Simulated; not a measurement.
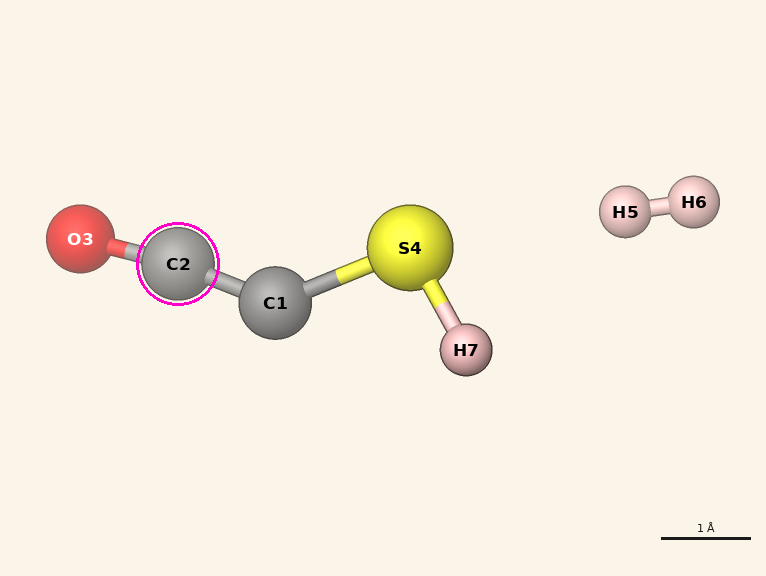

Orthographic view. Atoms fade into the background with distance from the viewer. State: charge −1, singlet. The geometry was computed by an optimisation with PBE-D4/def2-SVPD. No frequency run is at hand to confirm it as a minimum.

**Which atoms are bonded to the circled atom?**

The circled atom is C2; it is bonded to C1, O3.

**Which atom is farthest from the viewer?**

O3, 0.8 Å behind the mean position.

**Which two atoms are farthest apart in space?**

O3 and H6, 6.98 Å.

**What is the shortest path along bonds from the circled atom to H7?**

C2–C1–S4–H7, 3 bonds; through space the two are 3.67 Å apart.

A run of the calculation behind this (7 atoms in its input) took 72 s (wall time) on 2 threads of Intel Xeon Platinum 8259CL. The host was shared, and the program was a development build.
